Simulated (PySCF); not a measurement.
**CCSD(T)/STO-3G run of MgO (magnesium oxide)**

Aim: the vertical ionisation energy of MgO (magnesium oxide) at CCSD(T)/STO-3G, from 2 runs. The job is set up through a Python script.

The calculation is run with PySCF 2.14.0.

7 further runs of the same task are left out: 7 set aside as unsound or not needed.

### 1 Starting point

MgO has 2 atoms, charge 0, and is taken as a singlet. As SMILES, `[O]=[Mg]`. The shape comes from GFN2-xTB, which is rough for such elements, and wasn't checked as a minimum.

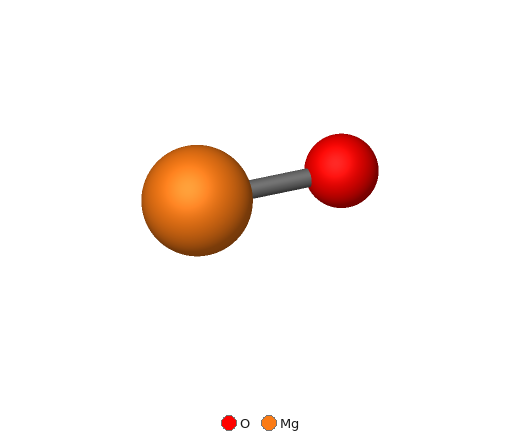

The structure, seen from a chosen angle (oxygen red, magnesium orange).

### 2 The energy at CCSD(T)/STO-3G

Input file calc.py:

```python
from pyscf import gto, cc

system = gto.Mole()
system.atom = [
    ('O', (0.000000, 0.000000, 0.000000)),
    ('Mg', (0.000000, 0.000000, 1.641970)),
]
system.spin = 0
system.verbose = 4
system.max_memory = 1860
system.basis = 'sto-3g'
system.build()

calc0 = system.RHF()
calc0.conv_tol = 1e-10
calc0.kernel()
if not calc0.converged:
    calc0 = calc0.newton().run(calc0.mo_coeff, calc0.mo_occ)

mycc = cc.CCSD(calc0, frozen=2)
mycc.kernel()
e_t = mycc.ccsd_t()
e_tot = mycc.e_tot + e_t
print('Final energy', e_tot)
```

The run is started by

```sh
$ OMP_NUM_THREADS=1 python calc.py
```

Standard output:

```text
PySCF version 2.14.0

[INPUT] num. atoms = 2
[INPUT] num. electrons = 20
[INPUT] charge = 0
[INPUT] spin (= nelec alpha-beta = 2S) = 0
[INPUT] symmetry False subgroup None
[INPUT] Mole.unit = angstrom
[INPUT] Symbol           X                Y                Z      unit          X                Y                Z       unit  Magmom
[INPUT]  1 O      0.000000000000   0.000000000000   0.000000000000 AA    0.000000000000   0.000000000000   0.000000000000 Bohr   0.0
[INPUT]  2 Mg     0.000000000000   0.000000000000   1.641970000000 AA    0.000000000000   0.000000000000   3.102873604752 Bohr   0.0

nuclear repulsion = 30.9390623752687
number of shells = 8
number of NR pGTOs = 42
number of NR cGTOs = 14
basis = sto-3g
ecp = {}

******** <class 'pyscf.scf.hf.RHF'> ********
method = RHF
initial guess = minao
damping factor = 0
level_shift factor = 0
DIIS = <class 'pyscf.scf.diis.CDIIS'>
diis_start_cycle = 1
diis_space = 8
diis_damp = 0
SCF conv_tol = 1e-10
SCF conv_tol_grad = None
SCF max_cycles = 50
direct_scf = True
direct_scf_tol = 1e-13
Set gradient conv threshold to 1e-05
Initial guess from minao.
init E= -270.486747078309
  HOMO = -0.463534354666767  LUMO = -0.0278024965776733  gap/eV = 11.85687
cycle= 1 E= -270.435121885146  delta_E= 0.0516  |g|= 0.671  |ddm|= 2.32
  HOMO = 0.229678865782784  LUMO = 0.300889743265025  gap/eV = 1.93775
cycle= 2 E= -269.500624080536  delta_E= 0.934  |g|= 2.17  |ddm|= 3.49
  HOMO = 0.0254670078515598  LUMO = 0.25735451627866  gap/eV = 6.30998
cycle= 3 E= -270.733930624656  delta_E= -1.23  |g|= 0.28  |ddm|= 1.91
  HOMO = -0.118546746306386  LUMO = 0.297961753069256  gap/eV = 11.33377
cycle= 4 E= -270.765242612372  delta_E= -0.0313  |g|= 0.052  |ddm|= 0.367
  HOMO = -0.119407386742161  LUMO = 0.298561188575531  gap/eV = 11.37350
cycle= 5 E= -270.767630274075  delta_E= -0.00239  |g|= 0.0299  |ddm|= 0.117
  HOMO = -0.110731194905857  LUMO = 0.300918173291452  gap/eV = 11.20155
cycle= 6 E= -270.769239157535  delta_E= -0.00161  |g|= 0.0112  |ddm|= 0.262
  HOMO = -0.113891199263811  LUMO = 0.299361744450513  gap/eV = 11.24519
cycle= 7 E= -270.769321087414  delta_E= -8.19e-05  |g|= 0.00169  |ddm|= 0.0489
  HOMO = -0.114612489294018  LUMO = 0.300147079234181  gap/eV = 11.28618
cycle= 8 E= -270.769323956894  delta_E= -2.87e-06  |g|= 0.000386  |ddm|= 0.0115
  HOMO = -0.114630146117054  LUMO = 0.300046038883393  gap/eV = 11.28391
cycle= 9 E= -270.769324227251  delta_E= -2.7e-07  |g|= 1.62e-05  |ddm|= 0.00286
  HOMO = -0.11462803153755  LUMO = 0.300047107588556  gap/eV = 11.28389
cycle= 10 E= -270.769324227379  delta_E= -1.28e-10  |g|= 1.75e-06  |ddm|= 3.45e-05
  HOMO = -0.114628382827291  LUMO = 0.300047484949567  gap/eV = 11.28391
cycle= 11 E= -270.76932422738  delta_E= -1.36e-12  |g|= 9.29e-08  |ddm|= 2.79e-06
  HOMO = -0.114628373990939  LUMO = 0.300047480740745  gap/eV = 11.28390
Extra cycle  E= -270.769324227381  delta_E= -1.14e-13  |g|= 6.51e-08  |ddm|= 2.6e-07
converged SCF energy = -270.769324227381

******** <class 'pyscf.cc.ccsd.CCSD'> ********
CC2 = 0
CCSD nocc = 8, nmo = 12
frozen orbitals 2
max_cycle = 50
direct = 0
conv_tol = 1e-07
conv_tol_normt = 1e-05
diis_space = 6
diis_start_cycle = 0
diis_start_energy_diff = 1e+09
Init t2, MP2 energy = -270.872942911852  E_corr(MP2) -0.103618684471123
Init E_corr(CCSD) = -0.103618684471125
cycle = 1  E_corr(CCSD) = -0.107491940109346  dE = -0.00387325564  norm(t1,t2) = 0.10995
cycle = 2  E_corr(CCSD) = -0.12285067138515  dE = -0.0153587313  norm(t1,t2) = 0.0556932
cycle = 3  E_corr(CCSD) = -0.122129024629388  dE = 0.000721646756  norm(t1,t2) = 0.0321449
cycle = 4  E_corr(CCSD) = -0.127869775195325  dE = -0.00574075057  norm(t1,t2) = 0.0178728
cycle = 5  E_corr(CCSD) = -0.127822836883371  dE = 4.6938312e-05  norm(t1,t2) = 0.00217212
cycle = 6  E_corr(CCSD) = -0.127916312443293  dE = -9.34755599e-05  norm(t1,t2) = 0.000865569
cycle = 7  E_corr(CCSD) = -0.127959343752673  dE = -4.30313094e-05  norm(t1,t2) = 0.00033222
cycle = 8  E_corr(CCSD) = -0.127951621928331  dE = 7.72182434e-06  norm(t1,t2) = 0.000106652
cycle = 9  E_corr(CCSD) = -0.127946581476156  dE = 5.04045218e-06  norm(t1,t2) = 6.00306e-05
cycle = 10  E_corr(CCSD) = -0.12794865126284  dE = -2.06978668e-06  norm(t1,t2) = 1.92882e-05
cycle = 11  E_corr(CCSD) = -0.12794812410968  dE = 5.2715316e-07  norm(t1,t2) = 8.15278e-06
cycle = 12  E_corr(CCSD) = -0.12794852363493  dE = -3.99525249e-07  norm(t1,t2) = 3.1208e-06
cycle = 13  E_corr(CCSD) = -0.127948513679322  dE = 9.95560728e-09  norm(t1,t2) = 1.35417e-06
CCSD converged
E(CCSD) = -270.8972727410599  E_corr = -0.1279485136793223
CCSD(T) correction = -0.00810678036641298
Final energy -270.90537952142625
```

It took 1 s on 1 thread of Intel Xeon Platinum 8259CL at 2.50GHz (Skylake/Cascade Lake), shared host; peak memory 0.12 GiB.

### 3 The doublet cation at the same level

Input file input.xyz:

```xyz
2
MgO
O      0.000000     0.000000     0.000000
Mg     0.000000     0.000000     1.641970
```

Input file job.py:

```python
from pyscf import gto, scf, cc

molecule = gto.Mole()
molecule.atom = 'input.xyz'
molecule.verbose = 3
molecule.charge = 1
molecule.basis = 'sto-3g'
molecule.spin = 1
molecule.max_memory = 1860
molecule.build()

hf = scf.UHF(molecule)
hf.conv_tol = 1e-10
hf.kernel()
if not hf.converged:
    hf = hf.newton().run(hf.mo_coeff, hf.mo_occ)

mycc = cc.CCSD(hf, frozen=2)
mycc.kernel()
e_t = mycc.ccsd_t()
e_final = mycc.e_tot + e_t
print('E(%s) = %.9f' % ('CCSD(T)', e_final))
```

The run is started by

```sh
$ OMP_NUM_THREADS=1 python job.py
```

Standard output:

```text
converged SCF energy = -270.777171095742  <S^2> = 0.83375844  2S+1 = 2.0820744
E(UCCSD) = -270.831548745346  E_corr = -0.05437764960375745
UCCSD(T) correction = -0.00406994359086572
E(CCSD(T)) = -270.835618689
```

Run time: 0.97 s. Hardware: 1 thread of Intel Xeon Platinum 8259CL at 2.50GHz (Skylake/Cascade Lake), shared host; peak memory 0.1 GiB.

### 4 What came out

At CCSD(T)/STO-3G, 2 core orbitals frozen:

| quantity | value |
| --- | --- |
| singlet MgO: total energy | -270.90538 Eh |
| singlet MgO: dipole moment (Hartree–Fock density) | 5.22 D |
| singlet MgO: HOMO energy (Hartree–Fock orbitals) | -3.12 eV |
| singlet MgO: LUMO energy (Hartree–Fock orbitals) | 8.16 eV |
| singlet MgO: HOMO–LUMO gap (Hartree–Fock orbitals) | 11.28 eV |
| singlet MgO: correlation energy (2 core orbitals frozen) | -136.1 mEh |
| singlet MgO: (T) correction | -8.11 mEh |
| singlet MgO: T1 diagnostic | 0.032 |
| doublet cation: total energy | -270.83562 Eh |
| doublet cation: HOMO energy (Hartree–Fock orbitals) (highest over α and β) | -13.51 eV |
| doublet cation: LUMO energy (Hartree–Fock orbitals) (lowest over α and β) | -1.60 eV |
| doublet cation: correlation energy (2 core orbitals frozen) | -58.4 mEh |
| doublet cation: (T) correction | -4.07 mEh |
| doublet cation: ⟨S²⟩ of the reference determinant | 0.834 |
| doublet cation: T1 diagnostic | 0.027 |
| vertical ionisation energy (to the doublet cation), in doubt | 1.898 eV |

The vertical ionisation energy comes to 1.90 eV (183 kJ/mol). This value lies far from the orbital energy or is too small for a neutral ground state: the hole may sit in another orbital, or the first species is not in its lowest state. In a minimal basis such a difference can be off by several eV, whatever the method. The T1 diagnostic (singlet MgO) of 0.032 is above the customary mark for such species, so a single reference may not serve. The triples (singlet MgO) make up 6.0 % of the correlation energy. The triples (doublet cation) make up 7.0 % of the correlation energy.
